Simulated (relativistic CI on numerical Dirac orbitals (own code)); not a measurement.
```
atom Re  Z=75  charge=7  electrons=68
nucleus A=187  rms_radius_fm=5.3698
hamiltonian dirac-coulomb  breit=on  qed=on  c_scale=1
orbitals kli  potential=per-configuration
slater_scale 0.8
correlation none
mixing on
configurations
  [Xe] 4f14
  [Kr] 4d10 4f14 5s2 5p5 5d
end
absorption O2,3 T=300 lorentz=1 gauss=0.3
crystal_field D3d 10Dq=52450 Dsigma=860 Dtau=220
```

Multiplet model: relativistic Dirac–Coulomb–Breit theory, one configuration a step, Slater integrals scaled by 0.8, 300 K, Voigt broadening (Lorentzian 1 eV, Gaussian 0.3 eV full widths), computed with a radial Dirac CI code.

The O₂,₃ X-ray absorption spectrum that results, with the strongest transitions as sticks:

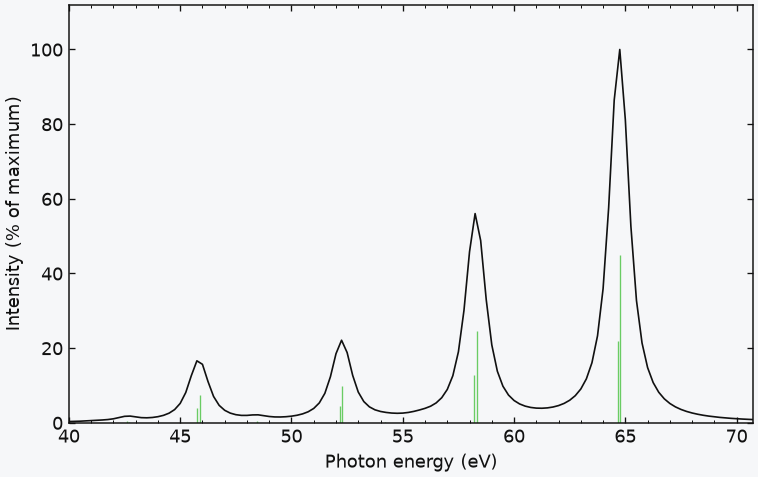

The main maxima lie at 45.8 eV (17), 52.3 eV (22), 58.3 eV (56) and 64.7 eV (100), heights in % of the largest; the centroid is at 59.7 eV. The ground state has S = 0.00.

Caveat: free-ion energies, so absolute edge positions are off by a few eV from solids; core and valence shell share one n, so the strongest features autoionise and are far broader and can lie several eV off in experiment.
